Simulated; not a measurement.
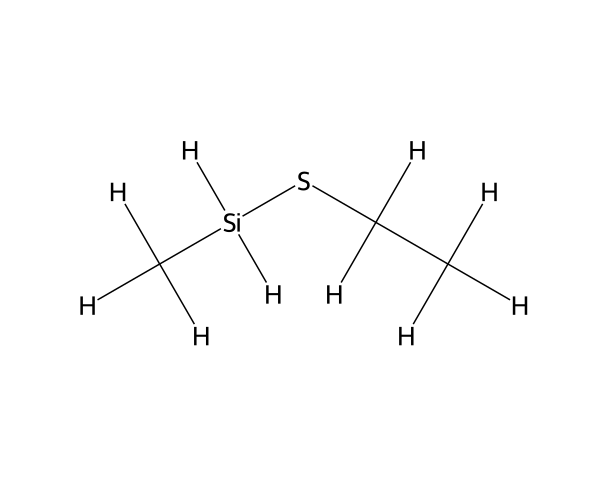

Simulated data, not a measurement (program: the program).

A structural formula.

> Give its SMILES.

CCS[SiH2]C

> Give the formula, hydrogens included.

C3H10SSi.

> An optimisation with PBE0-D4/def2-TZVP gave a structure of which point group?

C1. Other conformers may differ.

Cost: the PBE0-D4/def2-TZVP relaxation behind this (15 atoms in its input) took 17 s (wall time) on one NVIDIA H100 GPU, with 2 threads of AMD EPYC 7R13. The host and GPU were shared, and the program was a development build.
